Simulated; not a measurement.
## Single-point calculation of GeSe

System: GeSe (R3m, 2 atoms in the cell).
Method: DFT, PBE, dispersion d3bj, plane waves, PAW, no spin polarisation.

The structure was built on a prototype by a generator; it need not be a known phase.

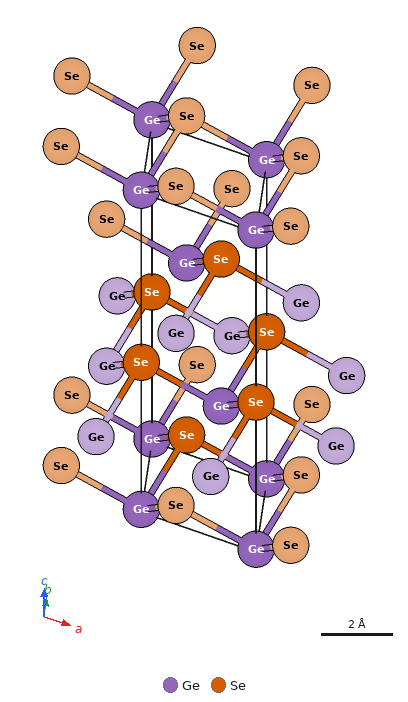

Figure 1. The structure as given in the input (ball-and-stick view of the cell 3 times as large as that of the calculation, set on its symmetry axes, seen at an oblique angle; neighbours outside the cell are drawn fainter). Near neighbours in the crystal (not all of them lie inside the picture): Ge has 3 Se at 2.66 Å; Se has 3 Ge at 2.66 Å.

**Input file**
```yaml
crystal:
  lattice:
    - [1.9840712148, 1.1455040499, 3.5257779585]
    - [-1.9840712148, 1.1455040499, 3.5257779585]
    - [0.0, -2.2910080999, 3.5257779585]
  atoms:
    - { symbol: Ge, position: [0.0091030582, 0.0091030582, 0.0091030582] }
    - { symbol: Se, position: [0.4698969418, 0.4698969418, 0.4698969418] }
basis:
  ecutwfc: 420
kpoints:
  mp_grid: { grid: [6, 6, 6] }
  band_path:
    path:
      - [[0.0, 0.0, 0.0], [-0.5, -0.5, -0.5], [-0.5, -0.2370374, -0.7629626]]
      - [[-0.2370374, 0.2370374, -0.5], [0.0, 0.0, -0.5], [0.0, 0.0, 0.0], [0.0, 0.3685187, -0.3685187]]
      - [[-0.3685187, 0.0, -0.6314813], [-0.5, 0.0, -0.5], [0.0, 0.0, 0.0]]
    npoints: 14
hamiltonian:
  xc: pbe
  dispersion: d3bj
scf:
  occupations: { method: fixed }
  n_extra_bands: 6
output:
  forces: true
  stress: true
  eigenvalues: true
  populations: true
  dos: { projected: true, de: 0.02, nscf_kmesh: { grid: [9, 9, 9] } }
  bader: true
  write_density: true
  write_potential: true
  elf: true
  volumetric_format: npy
```

Machine: 1 thread of AMD EPYC (Zen 3), 189 GiB of memory available, shared host.

Launch command:
```bash
dft run input.yaml --threads 1 --pin off --max-ram 2560MiB --backend cpu --events-out ev --progress --plain --runs-dir out
```

**The program's output**
```
scf.n_extra_bands = 6 over 15 filled bands (N_el = 30.0): the run solves 21 bands
Engine: dft, x86_64-unknown-linux-gnu
Pseudopotentials: kind: paw
Pseudopotential: Ge, paw, valence charge 14, recommended cutoff 420 eV (normal), Ge.paw
Pseudopotential: Se, paw, valence charge 16, recommended cutoff 420 eV (normal), Se.paw
Functional definition: PBE
  parameter kappa = 0.804
  parameter beta = 0.06672455060314922
  exchange = pbe_x(kappa = kappa, mu = beta*pi^2/3)
  correlation = pbe_c(beta = beta)
Crystal: 2 atoms, lattice volume = 48.080 Å³
Basis set: ecut = 420 eV, 941 PW (Γ), exchange–correlation on 60×60×60 points (8 copies of the dense FFT grid, shifted against one another)
Bands: 21, of which v1, the nominal top of the filled ones, is band 15 counted from 1 (14 counted from 0)
Symmetry: 6 space group operations
Space group: R3m (ITA 160), of the structure as read, at distance tolerance 3.6e-5 Å
k-points: 32 of 216 (time reversal used)
Non-local potential: Ge, projectors of the file, l = 0: 2, l = 1: 2, l = 2: 3, l = 3: 1
Non-local potential: Se, projectors of the file, l = 0: 2, l = 1: 2, l = 2: 3, l = 3: 1
PAW form: soft (Blöchl's): semilocal exchange-correlation on the pseudo side does not see the compensation charge
PAW one-centre angular grid: Ge, 590 points (default); XC on 64 Gauss nodes
PAW one-centre angular grid: Se, 590 points (default); XC on 64 Gauss nodes
Initial density: superposition of atomic densities (neutral atoms: chi_scale 0, normalization atom), corrected by the library's trained network
Initial wavefunctions: pseudopotential atomic-orbital guess
Functional: x = pbe(κ = 0.804, μ = 0.2195149727645171), c = pbe(β = 0.06672455060314922)
SCF iter   1: F=—  HF=-9765.228124 eV  |F-HF|=—  |Δ(HF+E_count)|=         —  Δρ=1.24e-3  dr2=9.53e-4  ethr=1.77e-3  ⟨swp⟩=4.2  Hψ=2599  notcnv=0  defer=96
preconditioner: auto → none  [insulator: Δε(μ)=0.536 eV  Ē_g=11.866 eV  n_scr=14 (ndim 8)  ℏωp=16.9 eV  f_vac=0.019  ε∞_Penn≈3.0]
SCF iter   2: F=—  HF=-9765.227722 eV  |F-HF|=—  |Δ(HF+E_count)|=   4.02e-4  Δρ=5.41e-4  dr2=7.83e-5  ethr=3.18e-6  ⟨swp⟩=2.1  Hψ=1436  notcnv=0  defer=124
SCF iter   3: F=—  HF=-9765.227795 eV  |F-HF|=—  |Δ(HF+E_count)|=   7.31e-5  Δρ=2.41e-4  dr2=1.40e-5  ethr=2.61e-7  ⟨swp⟩=2.4  Hψ=1096  notcnv=0  defer=108
SCF iter   4: F=—  HF=-9765.227827 eV  |F-HF|=—  |Δ(HF+E_count)|=   3.18e-5  Δρ=4.15e-5  dr2=7.44e-7  ethr=4.67e-8  ⟨swp⟩=2.0  Hψ=778  notcnv=0  defer=128
SCF iter   5: F=—  HF=-9765.227828 eV  |F-HF|=—  |Δ(HF+E_count)|=   5.18e-7  Δρ=1.35e-5  dr2=1.04e-7  ethr=2.48e-9  ⟨swp⟩=3.0  Hψ=1097  notcnv=0  defer=128
SCF iter   6: F=-9765.227828 eV  HF=-9765.227828 eV  |F-HF|=2.15e-9  |Δ(HF+E_count)|=   5.64e-8  Δρ=4.44e-6  dr2=7.05e-9  ethr=3.33e-10  ⟨swp⟩=12.3  Hψ=5076  notcnv=0
WARN: dispersion: an atom stands within reach of a switch of its C6 between two reference coordination numbers of its element: through that C6 alone, e_disp changes by 0.025 eV or more while the distances to its neighbours run over a stretch of 0.05 Å that contains this geometry (sites counted from 0 in the run's list of atoms or, in a supercell that it derives, in that cell's: here a list of 2) — site 0 (Ge): coordination number 3.320 (about 3.04 to 3.60 with every neighbour 0.05 Å farther or nearer), switch near 3.408 between the references 2.919 (weight 0.67) and 3.897 (weight 0.33), e_disp changing by some 0.04 eV. This is how the published method behaves, and the energy and the forces stay consistent. Where you compare this geometry's total energy with another's, compare their components.e_disp too, and, where the geometries are yours to choose, keep both on one side of the switch, which a site's coordination number tells: a relaxation that ends in reach of it can search the other side under relax.adjacent_minimum: search, except where no move that the cell, the constraints and the symmetry allow carries the atom there
SCF 1 converged in 6 iterations: F = -9765.227828 eV  dr2 = 7.05e-9
  greatest PAW one-centre occupation: 1.000 electrons in one spin orbital (limit 2), on the Se atom at site 1 (counted from 0), in its partial waves of l = 2
```

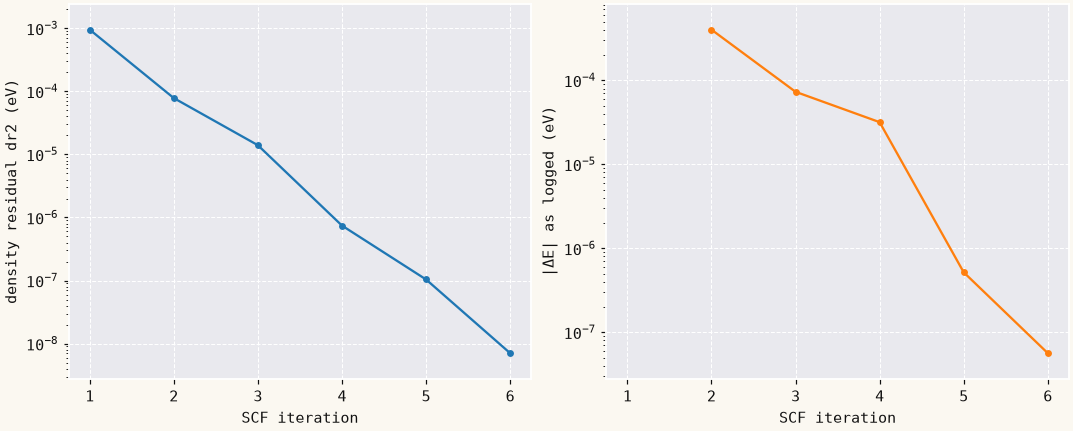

Figure 2. Convergence of the self-consistent field: density residual dr2 and size of the energy change against the SCF iteration. The residual falls at every step.

```
NSCF: frozen V_eff on 101 k-points
NSCF: frozen V_eff on 85 k-points
SCF converged after 6 iterations
Free energy (F): -9765.227828 eV
Harris-Foulkes:  -9765.227828 eV  (|F-HF|=2.15e-9)
Internal energy: -9765.227828 eV  (E = F + TS)
E sigma→0 (E₀):  -9765.227828 eV
Fermi energy:    8.165567 eV
--- Per-component energies (eV) ---
  E_band       = -535.713308
  E_kinetic    = 226.603765
  E_local      = -4740.095478  (includes V_loc(G=0)·N_el)
  E_nonlocal   = -181.930533
  E_hartree    = 2202.669562
  E_xc         = -179.089957
  E_vxc        = -161.598078  (∫ρ·V_xc dr)
  E_paw        = -3925.734142  (= ΣΔE_a)
  E_vpaw       = -84.031100  (= ΣTr[D̂ρ^β])
  E_aug_tail   = -0.000258  (compensation charges beyond the density's cutoff)
  E_ewald      = -3166.960698
  E_disp       = -0.690088  (pairwise vdW)
  E_smearing   = -0.000000  (= −TS)
  E_closure    = -0.000000  (closes the sum)
  Σ components = -9765.227828   (vs F -9765.227828, Δ=0.00e0)
--- Forces (eV/Å), atoms counted from 1 ---
  atom   1  Ge     0.00000000     0.00000000     0.00001342
  atom   2  Se     0.00000000    -0.00000000     0.00000063
  max |Σ_I F_I| component: 1.40e-5 eV/Å
--- Stress (GPa, compression-positive) ---
       -0.000366       0.000000       0.000000
       -0.000000      -0.000366      -0.000000
        0.000000      -0.000000       0.000758
  P = ⅓ Tr σ = 0.0000 GPa (0.000 kbar)
--- Band table (eV; the first three rows and the last of 32) ---
  k-point 0: bands = ["-39.5182", "-39.5182", "-39.5054", "-39.5054", "-39.5003", "-16.4933", "-16.4933", "-16.4802", "-16.4802", "-16.4771", "-6.0568", "2.7761", "6.1673", "6.3256", "6.3256", "11.1714", "12.0436", "12.0436", "15.3401", "15.3401", "15.5726"]
  k-point 1: bands = ["-39.5182", "-39.5181", "-39.5054", "-39.5054", "-39.5003", "-16.4939", "-16.4921", "-16.4806", "-16.4805", "-16.4762", "-5.8092", "1.8574", "6.0218", "6.2160", "6.8855", "10.7279", "11.4148", "11.4890", "14.5755", "15.2450", "15.5976"]
  k-point 2: bands = ["-39.5182", "-39.5179", "-39.5054", "-39.5054", "-39.5002", "-16.4953", "-16.4898", "-16.4813", "-16.4809", "-16.4741", "-5.1857", "0.2540", "5.9719", "6.0336", "7.6122", "9.5078", "10.2001", "10.5334", "15.5939", "16.5603", "17.4309"]
  k-point 31: bands = ["-39.5182", "-39.5182", "-39.5053", "-39.5053", "-39.5003", "-16.4946", "-16.4946", "-16.4782", "-16.4782", "-16.4762", "-5.1567", "-0.3137", "6.4580", "6.4580", "7.8849", "9.8272", "9.8847", "9.8847", "16.7852", "19.1921", "19.1921"]
--- Löwdin populations: 2 sites ---
  site symbol       q [e]
     0     Ge     13.8430
     1     Se     16.1044
  spilling = 0.001754 (of n_electrons = 30.000000)
--- Bader charges: 2 sites ---
  site symbol  charge [e]  shift [e]
     0     Ge      0.6539     0.0005
     1     Se     -0.6539     0.0005
  estimated error of the sums over rays = 3.2e-4 e
```

**File bader_charges.tsv**
```
# site	symbol	x_ang	y_ang	z_ang	partial_charge_e	electrons	volume_ang3	relative_density_drop	shared_charge_e	partial_wave_shift_e
# quadrature_error_electrons = 3.2e-4
0	Ge	0.0000	0.0000	0.0963	0.65392	31.34608	19.96	-	0.65392	0.00046
1	Se	0.0000	0.0000	4.9703	-0.65392	34.65392	28.12	-	-0.65392	0.00046
```

**Key numbers**

- outcome: converged
- space group (tolerance 0.01 Å): R3m (160)
- electrons treated: 30
- free energy: −9765.2278 eV
- Fermi energy: 8.166 eV
- gap on the k-point mesh: 0.54 eV
- gap on the band path: 0.54 eV
- pressure: 0.00 GPa
- largest force (length of the vector): under 0.001 eV/Å
- wall time: 71 s
- peak memory: 0.37 GiB

These settings are looser than, or depart from, a standard set-up, so the numbers are not reference values for this system.
